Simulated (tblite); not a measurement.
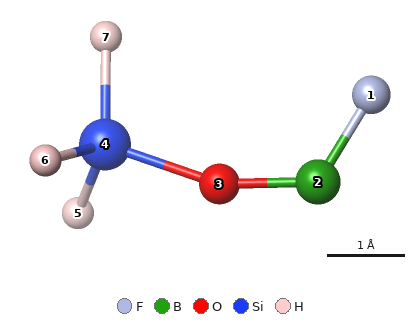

Figure 1. The structure as given in the input (ball-and-stick view, seen at a tilt; atoms are numbered from 1 in the order of the input). Bond lengths as drawn: B–F 1.35 Å, B–O 1.30 Å, H–Si 1.46 Å and O–Si 1.63 Å.

# Energy and gradient calculation, with input and output: BSiH$_{3}$OF

BSiH$_{3}$OF, multiplicity 2, computed with GFN1-xTB, U-SCC (tblite 0.8.0).

The geometry comes from this level: GFN2-xTB.

**Input file (job.py)**
```python
import json
import numpy as np
from ase import Atoms
from ase.units import Bohr
from tblite.ase import TBLite
from ase.units import Debye

mol = Atoms(["F", "B", "O", "Si", "H", "H", "H"], positions=Bohr * np.array([
    [2.807717, -3.251406, 2.469589],
    [0.350771, -2.599734, 2.589794],
    [-0.536588, -0.869293, 1.075141],
    [-0.605525, 1.282482, -1.136784],
    [-2.462105, 0.280171, -2.915432],
    [-1.430579, 3.538021, 0.222270],
    [1.876290, 1.619779, -2.304597],
]))
start = mol.get_positions()

mol.calc = TBLite(
    method="GFN1-xTB",
    multiplicity=2,
    accuracy=0.1,
    spin_polarization=1.0,
    verbosity=0,
)
print(f"Potential energy: {mol.get_potential_energy():.6f} eV")
print(f"Dipole: {np.linalg.norm(mol.get_dipole_moment()) / Debye:.4f} D")
print("Charges:", np.round(mol.get_charges(), 4))
print("Forces (eV/angstrom):")
for a, F in zip(mol, mol.get_forces()):
    print(f"{a.symbol:<2} {F[0]:11.6f} {F[1]:11.6f} {F[2]:11.6f}")
json.dump(dict(energy=mol.get_potential_energy(), forces=mol.get_forces().tolist(), dipole=mol.get_dipole_moment().tolist(), charges=mol.get_charges().tolist(),
               symbols=mol.get_chemical_symbols(), start=start.tolist(), final=mol.positions.tolist()), open("results.json", "w"))
```

Hardware: 1 thread of Intel Xeon @ 2.70GHz, 189 GiB of memory available, shared host.

Run as:
```bash
python job.py
```

**Log**
```
Potential energy: -403.167455 eV
Dipole: 1.1302 D
Charges: [-0.2986  0.4993 -0.381   0.3788 -0.068  -0.068  -0.0625]
Forces (eV/angstrom):
F     0.804766   -0.054654   -0.204996
B    -0.313740   -1.850428    2.028225
O    -0.142746    1.564098   -1.581680
Si   -0.299469    0.233176   -0.146754
H     0.157566    0.236156    0.063409
H     0.050160   -0.105956   -0.267437
H    -0.256537   -0.022392    0.109233
```

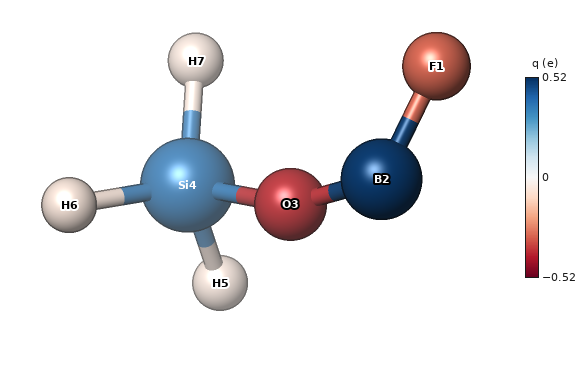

Figure 2. Mulliken charges, as the colour of each atom (ball-and-stick view, seen at a tilt; atoms are numbered from 1 in the order of the input). By element: F −0.30, B +0.50, O −0.38, Si +0.38 and H −0.07 to −0.06 e.

**Results in brief**

```json
{"quantity": "outcome", "value": "converged"}
{"quantity": "total energy", "value": "−14.816131 hartree"}
{"quantity": "largest force", "value": "2.763 eV/Å"}
{"quantity": "dipole moment", "value": "1.13 D"}
{"quantity": "peak memory", "value": "0.068 GiB"}
```

The tblite run behind this (7 atoms in its input) needed 0.31 s of wall time on one thread of Intel Xeon at 2.7 GHz. The machine was shared with other jobs.
